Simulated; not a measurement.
**Bands, cutoff and cost in G0W0 for WSe2 (2H monolayer)**

Aim: see how the G0W0 gap of WSe2 (2H monolayer) on PBE moves with empty bands and screening cutoff, and what each rung costs.

Method: G0W0 on PBE, plane waves, PAW; PAW set soft_1.

## Step 1: The structure

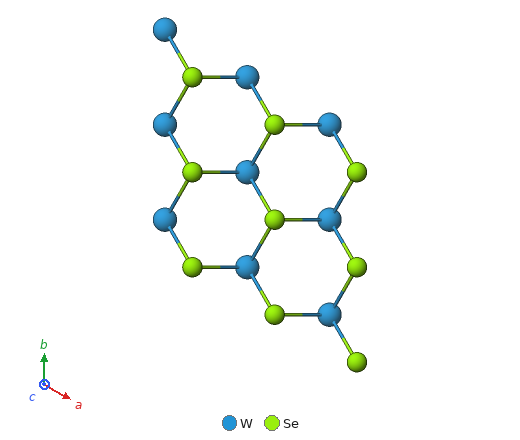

The cell as given, from above (tungsten blue, selenium green). 3×3×1 cells are drawn.

The cell holds 3 atoms: 1 W and 2 Se. Its edges and angles: a = 3.285 Å, b = 3.285 Å, c = 29.900 Å, α = 90.0°, β = 90.0°, γ = 120.0°. Vacuum lies along c.

The structure was relaxed with PBE-D3(BJ). The runs that relaxed it are not among those shown. Spin-orbit coupling is left out unless a step names it. The Coulomb interaction is cut off across the vacuum.

## Step 2: 185 empty bands, screening to 44 eV

Now the one-shot GW correction: screening in the RPA, then the self-energy of the levels asked for. This step takes PAW set soft_1 files.

The input, input.yaml:

```yaml
crystal:
  lattice:
    - [3.2850216568, 0.0, 0.0]
    - [-1.6425108284, 2.8449122068, 0.0]
    - [0.0, 0.0, 29.9]
  atoms:
    - { symbol: W, position: [0.3333333333, 0.6666666667, 0.5] }
    - { symbol: Se, position: [0.6666666667, 0.3333333333, 0.5563468732] }
    - { symbol: Se, position: [0.6666666667, 0.3333333333, 0.4436531268] }
  periodic: [true, true, false]
kpoints:
  mp_grid: { grid: [6, 6, 1] }
hamiltonian:
  xc: pbe
  pseudopotentials: { kind: paw, paw: { folder: soft_1 } }
scf:
  occupations: { method: fixed }
gw:
  n_empty_bands: 185
  ecut_chi: 44
  qp_bands: [v2, c2]
  qp_kpoints: band_edges
  screening: { model: contour_deformation }
```

Launch:

```sh
$ dft run input.yaml --threads 2 --pin off --max-ram 73728MiB --backend cuda --events-out ev --progress --plain --runs-dir out --devices 1 --max-vram 13GiB
```

Numbers of over 12 decimals in the logs are rounded to 6 here.

Log:

```text
GPUs: using 1 of 1 available (devices: 1).
Engine: dft, x86_64-unknown-linux-gnu
Pseudopotentials: kind: paw
Pseudopotential: W, paw, valence charge 14, recommended cutoff 420 eV (normal), soft_1/W.paw
Pseudopotential: Se, paw, valence charge 16, recommended cutoff 420 eV (normal), soft_1/Se.paw
Functional definition: PBE
  parameter kappa = 0.804
  parameter beta = 0.066725
  exchange = pbe_x(kappa = kappa, mu = beta*pi^2/3)
  correlation = pbe_c(beta = beta)
device memory: the entry about to start is reckoned to put 2.0 GiB on a device that reports 43.9 GiB free (of which the cap on the GPU budget leaves the run 13.0 GiB)
GPU FFT provider: cuFFT
GPU libraries: cuBLAS 13.8.2, cuFFT 12.4.0, cuSOLVER 12.3.4
Crystal: 3 atoms, lattice volume = 279.433 Å³
Basis set: ecut = 420 eV, 5559 PW (Γ)
Bands: 28, of which v1, the nominal top of the filled ones, is band 23 counted from 1 (22 counted from 0)
Symmetry: 12 space group operations
Space group: P-6m2 (ITA 187), of the structure as read, at distance tolerance 6.5e-5 Å
k-points: 7 of 36 (time reversal used)
Non-local potential: W, projectors of the file, l = 0: 3, l = 1: 2, l = 2: 2, l = 3: 1
Non-local potential: Se, projectors of the file, l = 0: 2, l = 1: 2, l = 2: 3, l = 3: 1
PAW form: soft (Blöchl's): semilocal exchange-correlation on the pseudo side does not see the compensation charge
PAW one-centre angular grid: W, 590 points (default); XC on 64 Gauss nodes
PAW one-centre angular grid: Se, 590 points (default); XC on 64 Gauss nodes
Initial density: superposition of atomic densities (neutral atoms: chi_scale 0, normalization atom)
Initial wavefunctions: pseudopotential atomic-orbital guess
GPU buffer pool allocated for 115200 grid points (all kernels)
GPU transforms: local potential and band sums: pruned to the plane-wave sphere, on 24×24×200
Functional: x = pbe(κ = 0.804, μ = 0.219515), c = pbe(β = 0.066725)
iter 1 solved again at ethr=2.39e-3 eV; its pass at ethr=3.10e-3 eV (dr2=1.10e0 eV) is discarded
SCF iter   1: F=—  HF=-21326.065889 eV  |F-HF|=—  |Δ(HF+E_count)|=         —  Δρ=1.59e-2  dr2=1.09e0  ethr=2.39e-3  ⟨swp⟩=1.9  Hψ=1193  notcnv=0  defer=18
preconditioner: auto → Resta (q_TF=auto, 2.020 Å⁻¹)  ε∞=2.1  [insulator: Δε(μ)=1.597 eV  Ē_g=9.048 eV  n_scr=18 (ndim 8)  ℏωp=9.4 eV  f_vac=0.757  ε∞_Penn≈2.1  vacuum switching on, ρ_ref=5.9e-3 e/Å³]
SCF iter   2: F=—  HF=-21325.798700 eV  |F-HF|=—  |Δ(HF+E_count)|=   2.67e-1  Δρ=8.29e-3  dr2=1.65e-1  ethr=2.38e-3  ⟨swp⟩=2.9  Hψ=331  notcnv=0  defer=17
SCF iter   3: F=—  HF=-21325.794061 eV  |F-HF|=—  |Δ(HF+E_count)|=   4.64e-3  Δρ=4.73e-3  dr2=2.27e-1  ethr=3.58e-4  ⟨swp⟩=4.1  Hψ=432  notcnv=0  defer=21
SCF iter   4: F=—  HF=-21325.762985 eV  |F-HF|=—  |Δ(HF+E_count)|=   3.11e-2  Δρ=1.68e-3  dr2=8.98e-3  ethr=3.58e-4  ⟨swp⟩=2.9  Hψ=270  notcnv=0  defer=20
SCF iter   5: F=—  HF=-21325.762779 eV  |F-HF|=—  |Δ(HF+E_count)|=   2.06e-4  Δρ=3.44e-4  dr2=2.94e-4  ethr=1.95e-5  ⟨swp⟩=3.3  Hψ=348  notcnv=0  defer=21
SCF iter   6: F=—  HF=-21325.762957 eV  |F-HF|=—  |Δ(HF+E_count)|=   1.77e-4  Δρ=1.31e-4  dr2=3.46e-5  ethr=6.40e-7  ⟨swp⟩=3.4  Hψ=432  notcnv=0  defer=21
SCF iter   7: F=—  HF=-21325.762960 eV  |F-HF|=—  |Δ(HF+E_count)|=   2.94e-6  Δρ=1.71e-5  dr2=6.84e-7  ethr=7.51e-8  ⟨swp⟩=3.7  Hψ=391  notcnv=0  defer=21
SCF iter   8: F=—  HF=-21325.762960 eV  |F-HF|=—  |Δ(HF+E_count)|=  6.22e-10  Δρ=7.00e-6  dr2=1.49e-7  ethr=2.17e-10  ⟨swp⟩=18.4  Hψ=1328  notcnv=0
SCF iter   9: F=-21325.762959 eV  HF=-21325.762959 eV  |F-HF|=1.05e-9  |Δ(HF+E_count)|=   2.47e-8  Δρ=2.57e-6  dr2=1.46e-8  ethr=2.17e-10  ⟨swp⟩=4.9  Hψ=657  notcnv=0
SCF 1 converged in 9 iterations: F = -21325.762959 eV  dr2 = 1.46e-8
  greatest PAW one-centre occupation: 1.000 electrons in one spin orbital (limit 2), on the Se atom at site 2 (counted from 0), in its partial waves of l = 2
device memory: the entry about to start is reckoned to put 2.6 GiB on a device that reports 43.3 GiB free (of which the cap on the GPU budget leaves the run 13.0 GiB)
NSCF: frozen V_eff on 7 k-points
the band table was solved once the SCF had ended and its energy, with any forces and stress, was formed, with the checks that follow a solve (1294 applications of the Hamiltonian). They found nothing against the state; the energy, forces and stress were not computed again (output.eigenvalues in the input reference)
device memory: the entry about to start is reckoned to put 3.3 GiB on a device that reports 42.4 GiB free (of which the cap on the GPU budget leaves the run 13.0 GiB)
NSCF: frozen V_eff on 7 k-points
G₀W₀ screening: q 1/7
[... further progress lines ...]
SCF converged after 9 iterations
Free energy (F): -21325.762959 eV
Harris-Foulkes:  -21325.762959 eV  (|F-HF|=1.05e-9)
Internal energy: -21325.762959 eV  (E = F + TS)
E sigma→0 (E₀):  -21325.762959 eV
Fermi energy:    -5.052835 eV
--- Per-component energies (eV) ---
  E_band       = -1655.533939
  E_kinetic    = 644.228957
  E_local      = -123780.112555  (includes V_loc(G=0)·N_el)
  E_nonlocal   = -733.824779
  E_hartree    = 61582.467711
  E_xc         = -438.536029
  E_vxc        = -413.027686  (∫ρ·V_xc dr)
  E_paw        = -12837.525102  (= ΣΔE_a)
  E_vpaw       = -537.725520  (= ΣTr[D̂ρ^β])
  E_aug_tail   = -0.000616  (compensation charges beyond the density's cutoff)
  E_ewald      = 54237.539453
  E_smearing   = -0.000000  (= −TS)
  E_closure    = -0.000000  (closes the sum)
  Σ components = -21325.762959   (vs F -21325.762959, Δ=0.00e0)
--- Band table (eV; the first three rows and the last of 7) ---
  k-point 0: bands = [... 19 lower, -7.3201, -6.2211, -6.2211, -5.4828, -2.0618, -2.0618, -1.9101, -1.9101, ... 1 higher]
  k-point 1: bands = [... 19 lower, -6.9655, -6.8191, -6.3928, -5.6628, -2.9756, -2.5005, -2.3514, -1.4797, ... 1 higher]
  k-point 2: bands = [... 19 lower, -7.6752, -7.0680, -6.3142, -6.2186, -2.9260, -2.7258, -1.8156, -0.8171, ... 1 higher]
  k-point 6: bands = [... 19 lower, -8.7992, -8.3889, -7.4600, -5.0528, -3.3793, -2.2785, -1.5250, -0.0509, ... 1 higher]
--- G₀W₀: contour deformation, 6 samples at zero and on the imaginary axis and 2 off it, 36 q-points, 185 empty bands' worth ---
  eigenvalues of the whole cell's RPA ε∞ on this k-mesh (on a slab, of 1 + 4πα/V) = 1.1810, 4.1921, 4.1921; static W/v taken at q = 0 is 0.447468
  bands read: the sum over 208 bands ends inside a degenerate multiplet in 1 slot, whose members it reads at an even weight; the widest, k=0: bands 208 to 209 (counted from 1) at 1/2 each
  gw.qp_kpoints: band_edges: 7 of 7 stored k-points solved, in 1 pass; an edge of the gap read off the rows below is read off those points alone
    ik  band        ε_KS         Σx   Σc(E_QP)       V_xc       Z   E_QP_lin       E_QP  E_QP is
     0    22     -6.2211   -20.0046     1.5769   -18.4895  0.7373    -6.1593    -6.1591  root
     0    23     -5.4828   -18.0499     1.0983   -16.9343  0.7338    -5.5002    -5.5002  root
     0    24     -2.0618   -13.8297    -3.5069   -18.1792  0.7362    -1.1909    -1.2192  root
     0    25     -2.0618   -13.8297    -3.5069   -18.1792  0.7362    -1.1909    -1.2192  root
     1    22     -6.3928   -17.8338     2.1418   -15.4913  0.7409    -6.5947    -6.5935  root
     1    23     -5.6628   -18.7096     1.2385   -17.4885  0.7304    -5.6455    -5.6455  root
     1    24     -2.9756   -12.6278    -3.2749   -16.5889  0.7413    -2.2730    -2.2893  root
     1    25     -2.5005   -13.6208    -3.6085   -18.0500  0.7446    -1.6556    -1.6799  root
     2    22     -6.3142   -18.3001     1.5359   -16.7285  0.7228    -6.3499    -6.3499  root
     2    23     -6.2186   -18.9890     2.0017   -16.9267  0.7356    -6.2793    -6.2791  root
     2    24     -2.9260   -13.5158    -3.5564   -17.7895  0.7329    -2.1899    -2.2087  root
     2    25     -2.7258   -15.3187    -3.6331   -19.7792  0.7253    -1.8711    -1.8984  root
     3    22     -6.0725   -17.6576     1.6019   -15.9282  0.7345    -6.2005    -6.2001  root
     3    23     -5.9243   -18.3366     1.9924   -16.2491  0.7434    -6.0197    -6.0194  root
     3    24     -2.5719   -16.5345    -4.0493   -21.4662  0.7157    -1.6556    -1.6894  root
     3    25     -2.2496   -14.9511    -4.1109   -19.8436  0.7121    -1.4380    -1.4680  root
     4    22     -6.3934   -18.1987     2.2864   -15.7160  0.7389    -6.5909    -6.5897  root
     4    23     -5.8530   -19.3662     1.4203   -17.9931  0.7270    -5.8059    -5.8058  root
     4    24     -3.4014   -12.9987    -3.1677   -16.8402  0.7427    -2.7135    -2.7277  root
     4    25     -2.5766   -14.6202    -3.7737   -19.1898  0.7242    -1.7535    -1.7807  root
     5    22     -7.0947   -18.7035     2.5369   -15.9690  0.7225    -7.2940    -7.2924  root
     5    23     -5.5697   -18.4335     1.2005   -17.2455  0.7337    -5.5572    -5.5572  root
     5    24     -2.8719   -14.6713    -3.4853   -18.9123  0.7295    -2.0950    -2.1162  root
     5    25     -2.2041   -15.8468    -4.2777   -20.9816  0.7101    -1.3095    -1.3470  root
     6    22     -7.4600   -19.4168     2.6786   -16.5794  0.7094    -7.6199    -7.6189  root
     6    23     -5.0528   -18.4722     0.7288   -17.8068  0.7351    -4.9895    -4.9894  root
     6    24     -3.3793   -15.5661    -3.3335   -19.7196  0.7324    -2.5371    -2.5592  root
     6    25     -2.2785   -12.5583    -3.7543   -17.0468  0.7394    -1.5243    -1.5442  root
```

Elapsed: 10 s, on 1 × NVIDIA H100 80GB HBM3 (shared by 6 runs) with 2 threads of AMD EPYC 7R13 (Zen 3), shared host; peak memory 1.3 GiB; 8.3 s of CPU time.

Numbers from this step:

```yaml
bands_summed: 208
plane_waves_in_the_screening_matrix: 183
q_points_in_the_mesh: 36
g0w0_gap_on_the_mesh: 2.262 eV
k_of_the_valence_top: 0.3333, 0.3333, 0
k_of_the_conduction_bottom: 0.1667, 0.1667, 0
starting_gap_on_the_mesh: 1.651 eV
z_at_the_valence_top: 0.7351
z_at_the_conduction_bottom: 0.7427
least_direct_g0w0_gap_on_the_computed_points: 2.430 eV
```

The gap on the mesh goes from 1.65 eV to 2.26 eV, a correction of +0.61 eV. Between the two edge states, bare exchange in place of the xc potential would open the gap by 4.51 eV, and correlation takes back 3.90 eV.

## Step 3: 454 empty bands, screening to 80 eV

Bands and screening cutoff are moved together, since each hides the error of the other.

input.yaml: that of step 2 with these lines changed.

```diff
@@ -17,5 +17,6 @@
   occupations: { method: fixed }
+  convergence: { dr2_threshold: 1.0e-10 }
 gw:
-  n_empty_bands: 185
-  ecut_chi: 44
+  n_empty_bands: 454
+  ecut_chi: 80.0
   qp_bands: [v2, c2]
```

Log:

```text
GPUs: using 1 of 1 available (devices: 1).
[...]
GPU FFT provider: cuFFT
GPU libraries: cuBLAS 13.8.2, cuFFT 12.4.0, cuSOLVER 12.3.4
Crystal: 3 atoms, lattice volume = 279.433 Å³
Basis set: ecut = 420 eV, 5559 PW (Γ)
Bands: 28, of which v1, the nominal top of the filled ones, is band 23 counted from 1 (22 counted from 0)
[... 1 set-up line as in the run before ...]
[...]
k-points: 7 of 36 (time reversal used)
[...]
GPU buffer pool allocated for 115200 grid points (all kernels)
[...]
SCF iter  11: F=-21325.762959 eV  HF=-21325.762959 eV  |F-HF|=1.82e-11  |Δ(HF+E_count)|=  3.64e-11  Δρ=5.53e-8  dr2=1.62e-11  ethr=1.00e-12  ⟨swp⟩=18.3  Hψ=1232  notcnv=0
SCF 1 converged in 11 iterations: F = -21325.762959 eV  dr2 = 1.62e-11
[...]
NSCF: frozen V_eff on 7 k-points
[...]
G₀W₀ screening: q 1/7
[... further progress lines ...]
SCF converged after 11 iterations
Free energy (F): -21325.762959 eV
[...]
Internal energy: -21325.762959 eV  (E = F + TS)
E sigma→0 (E₀):  -21325.762959 eV
Fermi energy:    -5.052813 eV
[...]
--- Band table (eV; the first three rows and the last of 7) ---
  k-point 0: bands = [... 19 lower, -7.3201, -6.2211, -6.2211, -5.4828, -2.0618, -2.0618, -1.9101, -1.9101, ... 1 higher]
  k-point 1: bands = [... 19 lower, -6.9655, -6.8191, -6.3928, -5.6628, -2.9756, -2.5005, -2.3514, -1.4797, ... 1 higher]
  k-point 2: bands = [... 19 lower, -7.6752, -7.0680, -6.3142, -6.2186, -2.9259, -2.7258, -1.8156, -0.8171, ... 1 higher]
  k-point 6: bands = [... 19 lower, -8.7992, -8.3889, -7.4600, -5.0528, -3.3793, -2.2785, -1.5250, -0.0509, ... 1 higher]
[...]
0    22     -6.2211   -20.0046     1.2546   -18.4895  0.7318    -6.4833    -6.4815  root
     0    23     -5.4828   -18.0500     0.8330   -16.9343  0.7282    -5.7675    -5.7654  root
     0    24     -2.0618   -13.8297    -3.8125   -18.1792  0.7306    -1.5149    -1.5250  root
     0    25     -2.0618   -13.8297    -3.8125   -18.1792  0.7306    -1.5149    -1.5250  root
     1    22     -6.3928   -17.8338     1.8499   -15.4913  0.7363    -6.8932    -6.8853  root
     1    23     -5.6628   -18.7096     0.9617   -17.4885  0.7246    -5.9242    -5.9223  root
     1    24     -2.9756   -12.6278    -3.5371   -16.5890  0.7358    -2.5459    -2.5516  root
     1    25     -2.5005   -13.6208    -3.8764   -18.0500  0.7397    -1.9381    -1.9479  root
[...]
6    22     -7.4600   -19.4168     2.3943   -16.5794  0.7057    -7.9120    -7.9031  root
     6    23     -5.0528   -18.4721     0.4424   -17.8068  0.7296    -5.2768    -5.2757  root
     6    24     -3.3793   -15.5661    -3.6362   -19.7196  0.7253    -2.8542    -2.8620  root
     6    25     -2.2785   -12.5583    -3.9908   -17.0468  0.7349    -1.7725    -1.7808  root
```

Run time: 14 s. Hardware: 1 × NVIDIA H100 80GB HBM3 (shared by 6 runs) with 2 threads; peak memory 1.7 GiB; 17 s of CPU time.

Numbers from this step:

```
bands summed                                 : 477
plane waves in the screening matrix          : 493
q-points in the mesh                         : 36
G0W0 gap on the mesh                         : 2.293 eV
k of the valence top                         : 0.3333, 0.3333, 0
k of the conduction bottom                   : 0.1667, 0.1667, 0
starting gap on the mesh                     : 1.651 eV
Z at the valence top                         : 0.7296
Z at the conduction bottom                   : 0.7373
least direct G0W0 gap on the computed points : 2.414 eV
```

Against the run with 6×6×1 mesh, 185 empty bands, screening to 44 eV, PAW set soft_1 files, the gap moves by +0.03 eV.

## Step 4: Convergence and cost

Times are wall times on 1 × NVIDIA H100 80GB HBM3 (shared by 6 runs) with 2 threads of AMD EPYC 7R13 (Zen 3), shared host, good to a factor of about two.

```
 mesh           files            frequency  bands summed  cutoff (eV)  start (eV)  G0W0 (eV)  time  host memory (GiB)
6×6×1  PAW set soft_1  contour deformation           208           44       1.651      2.262  10 s                1.3
6×6×1  PAW set soft_1  contour deformation           477           80       1.651      2.293  14 s                1.7
```

The parts of the quasiparticle energy at the two band edges (eV; QP = start + Σx + Σc − Vxc):

```
      run               edge  start      Σx     Σc     Vxc     Z     QP
208 bands        valence top  -5.05  -18.47   0.73  -17.81  0.74  -4.99
208 bands  conduction bottom  -3.40  -13.00  -3.17  -16.84  0.74  -2.73
477 bands        valence top  -5.05  -18.47   0.44  -17.81  0.73  -5.28
477 bands  conduction bottom  -3.40  -13.00  -3.42  -16.84  0.74  -2.98
```

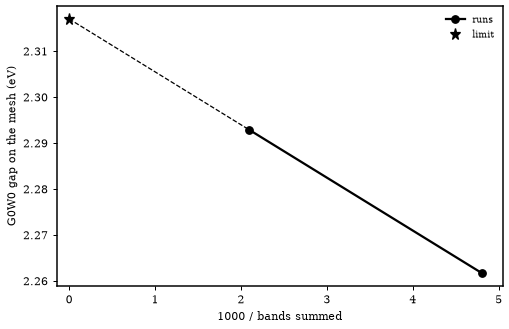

The gap against one over the number of bands; the dashed line carries the two highest rungs to the limit.

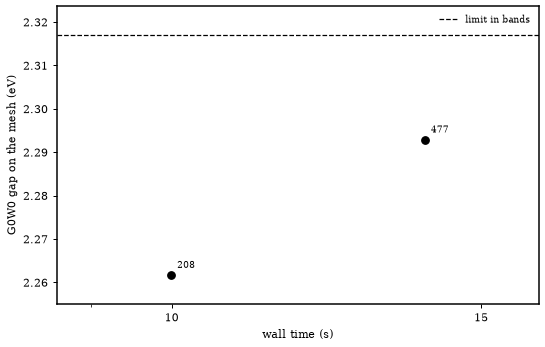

Result against wall time.

## Step 5: What came out

| Quantity | Value |
| --- | --- |
| 208 bands, 44 eV | 2.262 eV |
| 477 bands, 80 eV | 2.293 eV |
| estimated limit in bands and cutoff | 2.32 eV |
| mesh and start | 6×6×1, PBE |

**Reading.** A line in one over the bands through the two rungs gives 2.32 eV, +0.02 eV from the top rung; with two points alone it is an unchecked estimate. The rungs stand 0.06 eV (208 bands) and 0.02 eV (477 bands) from it. From 208 to 477 bands the gap moves by +0.03 eV. Σc changes by −0.29 eV at the valence top and −0.26 eV at the conduction bottom, so the levels themselves move more than the gap between them. The mesh in the plane is coarse for a sheet; gap and any exciton binding can still move on denser ones. The many-body steps are scalar-relativistic: spin-orbit coupling is not in them.

[Paths, hosts, dates, memory and timing lines, banners, echoed tables and standing remarks are left out of the program output.]

[Logs are printed without paths, hosts, clocks, repeated set-up lines and the standing remarks that a program may print on its own settings, such as how far it seeks lower states.]

[Runs of the session that timed out or met a known fault of the program may be left out.]

[Cells called generated may have been cut or substituted from an entry of the Crystallography Open Database or the Materials Project.]

[Hosts, paths, dates, database ids (printed as entryN), source tags and the programs' standing remarks are cut or masked in the printed files.]
